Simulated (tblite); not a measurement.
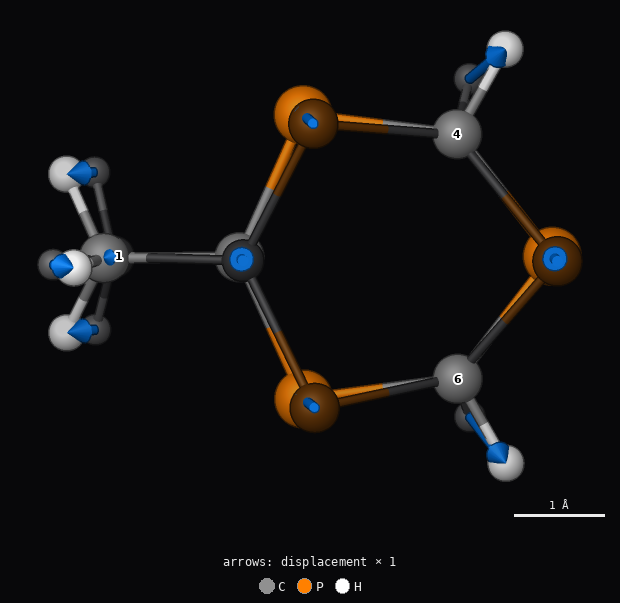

A relaxation of C4H5P3. The starting structure is drawn faded, the final one solid; blue arrows show the displacements, at their true length. The two geometries are superimposed by the best rigid fit.

Style: ball-and-stick. Shown face on.

Theory: GFN2-xTB geometry optimisation, gas phase in tblite. 

**What happened in the run?**

Over 45 geometry steps the energy falls by 475.0 kJ/mol. The largest moves after the best rigid fit, 1.08 Å, are those of H atoms. Largest moves by element: H 1.08 Å, P 0.94 Å, C 0.40 Å. Some distances before and after: C–P 1.841 → 1.728 Å, C–P 1.853 → 1.743 Å, C–H 1.096 → 1.090 Å. Among the angles between lasting bonds that change: P–C–P 119.5° → 135.0°, P–C–P 119.7° → 135.0°, P–C–P 118.9° → 131.8°. Among other motions, torsion angles change about C–P by about 70°, C–P by about 70°, C–P by about 70°.
